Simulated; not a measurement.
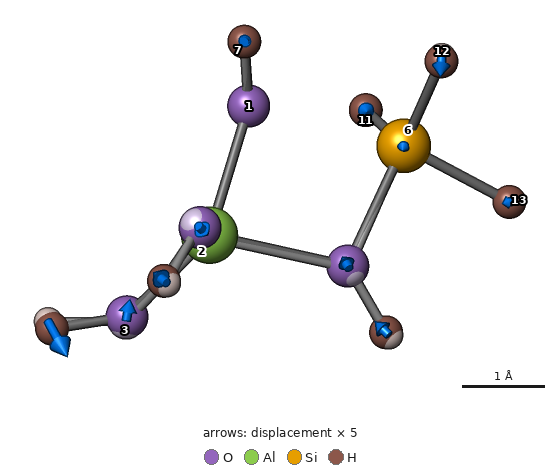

This is a relaxation of AlSiH$_{7}$O$_{4}$. The starting structure is drawn faded, the final one solid; blue arrows show the displacements, 5 times their true length. The two geometries are superimposed by the best rigid fit.

A ball-and-stick model, seen from a free direction.

The start comes from PBE-D4/def2-SVP.

Level of theory: RKS PBE0-D4/def2-TZVP.

The input:
```yaml
crystal:
  periodic: [false, false, false]
  atoms:
    - {symbol: O, position_ang: [-0.804073, -0.257495, -0.990075]}
    - {symbol: Al, position_ang: [-0.163777, -0.972199, 0.548577]}
    - {symbol: O, position_ang: [1.056617, -2.191218, 0.468440]}
    - {symbol: O, position_ang: [-1.450087, -0.988035, 1.702956]}
    - {symbol: O, position_ang: [0.809926, 0.639003, 0.473732]}
    - {symbol: Si, position_ang: [0.285601, 1.527629, -1.014571]}
    - {symbol: H, position_ang: [-1.762700, -0.142255, -1.108124]}
    - {symbol: H, position_ang: [0.827430, -3.132401, 0.478531]}
    - {symbol: H, position_ang: [-1.365045, -1.458707, 2.545678]}
    - {symbol: H, position_ang: [1.600999, 0.973684, 0.930335]}
    - {symbol: H, position_ang: [0.816590, 1.063280, -2.336619]}
    - {symbol: H, position_ang: [-1.053334, 2.211454, -1.002989]}
    - {symbol: H, position_ang: [1.222153, 2.692563, -0.680971]}
basis:
  gaussian: {orbitals: def2-TZVP}
hamiltonian: {xc: pbe0, dispersion: d4}
relax: {f_tol: 0.005, max_steps: 150}
```

Launched with:
```bash
dft run in.yaml --threads 4 --pin off --events-out ev --progress --plain --max-ram 11315MiB
```

> What did the optimiser do to the structure, and how much energy did it gain?

H8 moves most after the best rigid fit: 0.13 Å. By element the largest moves are H 0.13 Å, O 0.06 Å, Al 0.04 Å, Si 0.02 Å. Among the contacts that change: O5–Si6 1.811 → 1.758 Å, O1–Al2 1.813 → 1.782 Å, Al2–O5 1.884 → 1.859 Å, Al2–O3 1.727 → 1.702 Å. Among the angles between lasting bonds that change: Al2–O3–H8 121.2° → 124.2°. After 9 accepted moves (11 points after the start) the energy has fallen by 2.09 kcal/mol. Largest force component: 0.74 eV/Å at the start, 0.0036 eV/Å at the end. The line search rejected the trial steps at points 3, 5 of the run, counted from 0.

Time and hardware: the PBE0-D4/def2-TZVP relaxation behind this (13 atoms in its input) took 55 s of wall time on 4 threads of Arm Neoverse V2. The host was shared, so the time is rough. The program was a development build.
